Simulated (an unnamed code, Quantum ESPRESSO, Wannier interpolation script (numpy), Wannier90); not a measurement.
# 2H TaSSe monolayer: Hall conductivities by two programs, part 2 of 2

The same cell of 2H TaSSe monolayer goes through two programs. Which numbers are robust?

unnamed code, and Quantum ESPRESSO with Wannier90; PBE, plane waves, spinors with spin–orbit coupling; Wannier interpolation.

So far. Step 7 (Interpolation on dense meshes): On the meshes from coarse to fine the spin Hall component z:xy at 100 K reads -0.157, -0.184 and -0.183 (hbar/e) e²/h. The last step changes it by under 1 %. Step 8 (The state with spin–orbit coupling, Quantum ESPRESSO): The run, held to time reversal, converged; its Fermi energy lies at 0.44 eV on this program's zero.

## (9) Non-self-consistent run

Level of this step: PBE plane-wave DFT on spinors with spin-orbit coupling, PseudoDojo norm-conserving fully relativistic potentials (Quantum ESPRESSO).

This interface needs every point of a uniform mesh, without symmetry, and many empty states for the outer window.

nscf.in

```
&control
  calculation = 'nscf', prefix = 'w', outdir = './tmp', pseudo_dir = './pseudo', verbosity = 'low'
/
&system
  ibrav = 0, nat = 3, ntyp = 3
  ecutwfc = 73
  occupations = 'smearing', smearing = 'fd', degauss = 0.003675
  nbnd = 112
  noncolin = .true., lspinorb = .true.
  nosym = .true., noinv = .true.
/
&electrons
  conv_thr = 1e-09, mixing_beta = 0.4, mixing_mode = 'plain', electron_maxstep = 100, diago_full_acc = .true.
/
CELL_PARAMETERS angstrom
 3.40700544 -0.00000000 0.00000000
 -1.70350272 2.95055326 -0.00000000
 0.00000000 0.00000000 16.66000000
ATOMIC_SPECIES
 Ta 1.0 Ta.upf
 S 1.0 S.upf
 Se 1.0 Se.upf
ATOMIC_POSITIONS crystal
 Ta -0.00000000 -0.00000000 0.50436653
 S 0.33333333 0.66666667 0.59486148
 Se 0.33333333 0.66666667 0.40077199
K_POINTS crystal
25
 0.0000000000 0.0000000000 0.0000000000 0.04000000
 0.0000000000 0.2000000000 0.0000000000 0.04000000
 0.0000000000 0.4000000000 0.0000000000 0.04000000
 ... (the rest of the uniform mesh)
```

Command:

```console
$ OMP_NUM_THREADS=1 mpirun -n 4 pw.x -nk 4 -in nscf.in > nscf.out
```

Log:

```text
[excerpt: banner, timings and solver notes left out]
[banner, memory and clock lines left out]
     bravais-lattice index     =            0
     lattice parameter (alat)  =       6.4383  a.u.
     unit-cell volume          =    1130.1807 (a.u.)^3
     number of atoms/cell      =            3
     number of atomic types    =            3
     number of electrons       =        35.00
     number of Kohn-Sham states=          112
     kinetic-energy cutoff     =      73.0000  Ry
     charge density cutoff     =     292.0000  Ry
[...]
14.4478  14.4625  14.8162  14.8230  14.9027  14.9176  15.4252  15.4325
    15.7686  15.7987  15.8583  15.8591  16.3924  16.4101  16.7602  16.7908
    17.7461  17.7569  17.9209  17.9983  18.3660  18.3704  18.9377  18.9627
    19.1865  19.2221  19.9649  20.0014  20.1312  20.1328  20.3232  20.4092
    21.0865  21.1364  21.3089  21.3529  21.7135  21.7914  22.3371  22.3480
     the Fermi energy is     0.5272 ev
     (compare with:     0.4390 eV, computed in scf)
     XML data file, pseudopotentials, collected wavefunctions
```

## (10) Overlaps, projections and spin matrices

Overlaps between neighbouring points give spreads and the position operator; the spin matrices serve the spin current.

pw2wan.in

```
&inputpp
  outdir = './tmp', prefix = 'w', seedname = 'w'
  write_mmn = .true., write_amn = .true., write_spn = .true., spn_formatted = .true.
/
```

Command:

```console
$ OMP_NUM_THREADS=1 mpirun -n 4 pw2wannier90.x -in pw2wan.in > pw2wannier90.out
```

Log:

```text
[excerpt: banner, timings and solver notes left out]
[banner, memory and clock lines left out]
     Reading nscf_save data
     ./tmp/w.save/
     IMPORTANT: XC functional enforced from input :
     Exchange-correlation= PBE
                           (   1   4   3   4   0   0   0)
     Any further DFT definition will be discarded
     Please, verify this is what you really want
     Reading collected, re-writing distributed wavefunctions
      Spin CASE ( non-collinear )
  Wannier mode is: standalone
  -----------------
  *** Reading nnkp
  -----------------
[...]
0.000000    0.000000    2.466331  2  1  1    1.000000
[... cut ...]
  *** Compute  A projections
  Number of local k points =       25
  AMN calculated
  ---------------
  *** Compute  M
  ---------------
  Number of local k points =       25
  MMN calculated
  ------------------
  *** Compute  Spin
  ------------------
  Number of local k points =       25
  SPIN calculated
  *** Orbital terms are not computed
  *** SHC terms are not computed
  ----------------
  *** Write bands
  ----------------
  *** Plot info is not printed
  *** Parity info is not printed
  ------------
  *** Stop pp
  ------------
     Internal routines:
     Internal routines:
```

## (11) Wannier90

The subspace is chosen for smoothness across the zone with the frozen states kept; with no localisation steps the functions are the projections of the trial orbitals on that subspace.

w.win

```
num_wann = 28
num_bands = 94
exclude_bands = 1-18
dis_win_max = 21.7
dis_froz_max = 3.44
dis_num_iter = 40
dis_conv_tol = 1e-7
dis_mix_ratio = 0.8
num_iter = 0
conv_tol = 1e-6
conv_window = 4
num_print_cycles = 50
guiding_centres = true
spinors = true
spn_formatted = true
write_u_matrices = true
begin projections
f=-0.000000,-0.000000,0.504367:s;d
f=0.333333,0.666667,0.594861:s;p
f=0.333333,0.666667,0.400772:s;p
end projections
begin unit_cell_cart
ang
 3.40700544 -0.00000000 0.00000000
 -1.70350272 2.95055326 -0.00000000
 0.00000000 0.00000000 16.66000000
end unit_cell_cart
begin atoms_frac
Ta -0.00000000 -0.00000000 0.50436653
S 0.33333333 0.66666667 0.59486148
Se 0.33333333 0.66666667 0.40077199
end atoms_frac
mp_grid = 5 5 1
begin kpoints
 0.0000000000 0.0000000000 0.0000000000
 0.0000000000 0.2000000000 0.0000000000
 0.0000000000 0.4000000000 0.0000000000
 ... (the rest of the uniform mesh)
end kpoints
```

Command:

```console
$ OMP_NUM_THREADS=1 mpirun -n 4 wannier90.x w > wannier90.out
```

Log:

```text
[excerpt: banners, tables of k-points and intermediate centres left out]
                                    SYSTEM
                                    ------
                              Lattice Vectors (Ang)
                    a_1     3.407005  -0.000000   0.000000
                    a_2    -1.703503   2.950553  -0.000000
                    a_3     0.000000   0.000000  16.660000
                   Unit Cell Volume:     167.47550  (Ang^3)
                        Reciprocal-Space Vectors (Ang^-1)
                    b_1     1.844196   1.064747  -0.000000
[...]
 All done: wannier90 exiting
```

Wannier90's subspace iteration was stopped at its cap, which is common practice; the check of the interpolation is the first test of the model.

This step gave:

* gauge-invariant spread: 32.50 Å²
* diagonal spread: 0.09637 Å²
* off-diagonal spread: 13.44 Å²
* total spread: 46.03 Å²

Interpolated by postw90 (geninterp) along a path through the zone, the model misses the run's bands near the Fermi energy by 27 meV r.m.s. (90 meV at most).

## (12) Berry-phase sums

The same sums are made on Wannier90's model.

A script takes Wannier90's subspace and gauge as they are, with no iterations of its own, and reads the exact spin matrices. Pairs of states closer than 0.02 eV are damped in the spin and orbital sums (the key broadening serves the optics alone). Meshes are rounded to multiples of the Wannier mesh, and the results are averaged over the point group, which imposes its zeros and equalities. The cell holds 16.7 Å along the normal, vacuum included. Logs give S/cm of that cell; tables and results give the sheet's conductance, and components with a current or field along the normal have no meaning.

berry.in

```
seed = w
model = wannier90
reduce_mesh = true
fermi_energy = 0.43900
temperature = 100
threads = 4
electrons = 17
meshes = 55 55 1  120 120 1  175 175 1
outer_window = -13.83 21.7
frozen_window = -13.83 3.44
broadening = 0.05
plane = -0.5 -0.5 -0.0  1 0 0  0 1 0
plane_points = 61
node_window = 0.2
node_mesh = 14
```

Command:

```console
$ python berry.py berry.in
```

Log:

```text
Wannier interpolation of Berry-phase quantities

 bands 94, functions 28, k-points 25 (5 5 1), neighbours 8
 states in the outer window: 76 to 92; frozen: 18 to 21
 subspace: Omega_I = 32.4966 A^2 [...]; least singular value of the projections 2.31e-01; [...]; share on the trial orbitals 0.9297
 total spread 46.0333 A^2
   n      centre (A)                     spread (A^2)
   1    0.0000    0.0000    7.6904     2.4822
   2    0.0000    0.0000    7.6904     2.4822
   3    0.0000    0.0000    8.3629     1.7745
   4    0.0000    0.0000    8.3629     1.7745
   5    0.0000    0.0274    8.2823     1.4225
   6    0.0000    0.0274    8.2823     1.4225
[...]
sums are averaged over 12 operations of the point group (6 with time reversal)
 Fermi level of the model for 17 electrons at 100 K: 0.4431 eV (+4 meV from the typed one)
 model ready after 1 s

 anomalous Hall conductivity at the Fermi level (S/cm)
   mesh            T = 0: yz          zx          xy    |  T: yz          zx          xy       seconds   points summed
   55   55    1          0.0         0.0         0.0  |         0.0         0.0         0.0       1.0      3025
  120  120    1          0.0         0.0         0.0  |         0.0         0.0         0.0       0.6      1525
  175  175    1          0.0         0.0         0.0  |         0.0         0.0         0.0       1.0      3000
 mesh 55 55 1: spin Hall z:xy x:yz y:zx     -28.5      11.5       9.5; orbital     195.0     -10.6     125.1; Nernst   0.000   0.000   0.000
 mesh 120 120 1: spin Hall z:xy x:yz y:zx     -38.5      11.7       8.6; orbital     194.3     -10.0     128.0; Nernst   0.000   0.000   0.000
 mesh 175 175 1: spin Hall z:xy x:yz y:zx     -37.4      11.6       8.7; orbital     194.0     -10.0     128.1; Nernst   0.000   0.000   0.000
 largest part removed by the averaging on the shifted mesh 55 55 1 (noise of model and mesh): ahc 0, shc 30, ohc 4

 at the Fermi level, T = 100 K: states below 17.001, density of states 3.108 /eV a cell
[...]
plasma energies xx yy zz (eV):    2.082    2.082    0.000
[...]
spin Hall conductivity ((hbar/e) S/cm); rows current, columns field
   x        63.0        0.0        0.0
             0.0      -63.0       11.6
             0.0       -8.7        0.0
   y         0.0      -63.0      -11.6
           -63.0        0.0        0.0
             8.7        0.0        0.0
   z         0.0      -37.4        0.0
            37.4        0.0        0.0
             0.0        0.0        0.0
 orbital (atom-centred) Hall conductivity ((hbar/e) S/cm); rows current, columns field
   x        53.4        0.0        0.0
             0.0      -53.4      -10.0
             0.0     -128.1        0.0
   y         0.0      -53.4       10.0
           -53.4        0.0        0.0
           128.1        0.0        0.0
   z         0.0      194.0        0.0
          -194.0        0.0        0.0
             0.0        0.0        0.0
 Berry curvature dipole D_ab:   0.0000   0.0013   0.0000  -0.0013   0.0000   0.0000   0.0000   0.0000   0.0000

[...]
curvature map on 61 x 61 points: largest |Omega| x y z (A^2)        1.4        1.5        9.0

 touching points of neighbouring bands within 0.2 eV: 0 found (0 s; the search isn't exhaustive)
    k (fractional)              lower band  E-EF (eV)  Chern number

 done after 5 s
```

Run time: 5.6 s. Hardware: 4 threads; peak memory 0.19 GiB; 14 s of CPU time.

The model follows the run's bands within 1.5 eV of the Fermi energy to 27 meV r.m.s. and 90 meV at worst, inside the 50 and 400 meV that were set as limits.

On the meshes from coarse to fine the spin Hall component z:xy at 100 K reads -0.123, -0.166 and -0.161 (hbar/e) e²/h. The last step changes it by about 3 %.

## (13) The two chains compared

Potentials: PAW in the unnamed code, norm-conserving in Quantum ESPRESSO. Cutoffs 420 and 993.2 eV, self-consistent meshes 7×7×1 and 7×7×1, smearing 0.05 and 0.05 eV.

```tsv
quantity	unnamed code	Quantum ESPRESSO
spin Hall conductivity ((hbar/e) e²/h)	-0.183	-0.161
miss along the path near the Fermi energy, r.m.s. (eV)	0.01358	0.0268
```

The runs together. Table of spin Hall conductivity by shift of the Fermi energy, zero at the neutral filling; values in (hbar/e) e²/h:

```tsv
shift of the Fermi energy (eV)	unnamed code	Quantum ESPRESSO
-1.50	-0.732	-0.622
-1.25	-0.259	-0.689
-1.00	0.667	0.861
-0.75	0.009	0.031
-0.50	0.009	0.031
-0.25	-0.13	-0.119
0.00	-0.183	-0.161
0.25	-0.095	-0.072
0.50	-0.117	-0.048
0.75	0.063	0.176
1.00	0.001	0.028
1.25	0.001	0.028
1.50	0.001	0.028
```

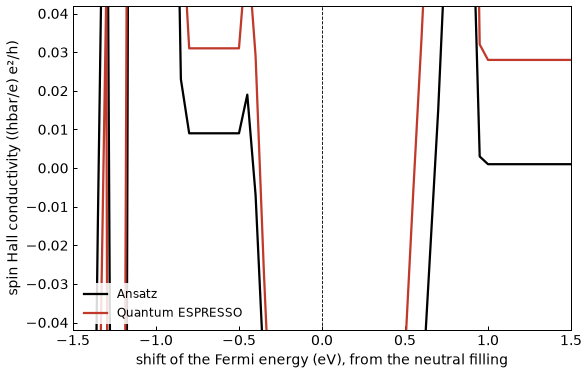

Spin Hall conductivity against shift of the Fermi energy.

## (14) Outcome

| Item | Value |
| --- | --- |
| spin Hall conductivity, the unnamed code | -0.183 (hbar/e) e²/h |
| spin Hall conductivity, Quantum ESPRESSO | -0.161 (hbar/e) e²/h |

The spin Hall conductivities, -0.183 and -0.161, differ by 12 % of the larger. In doubt for Quantum ESPRESSO: the spin Hall value (on the coarsest mesh the averaging over the point group removed a part that isn't small against it). Over the scan the two curves (z:xy) lie furthest apart at a shift of -1.25 eV (-0.259 against -0.689), which is 50 % of the larger curve's peak. Both models are summed by one script on like meshes, so this tests the states and the Wannier functions, not the sum. The spin operators differ too: projected for the unnamed code, exact for Quantum ESPRESSO. The orbital Hall values in the logs, 0.839 and 0.834, use the same shells but different trial orbitals. Only the intrinsic part is computed; wherever there are carriers, scattering adds side-jump and skew parts of either sign.

[Logs and program files are shortened in this print: banners, set-up blocks, solver, clock and traceback lines can be left out without a mark of their own.]

[Logs are printed without paths, hosts, clocks, repeated set-up lines and the standing remarks that a program may print on its own settings, such as how far it seeks lower states.]

[Hosts, paths, dates, database ids (printed as entryN), source tags and the programs' standing remarks are cut or masked in the printed files.]

[Where a cell is said to come from a database of computed structures, the database is the Materials Project.]

[Lattice constants of own cells that a recipe calls measured were typed without a cited source.]

[This study's Quantum ESPRESSO runs used version 7.5.]
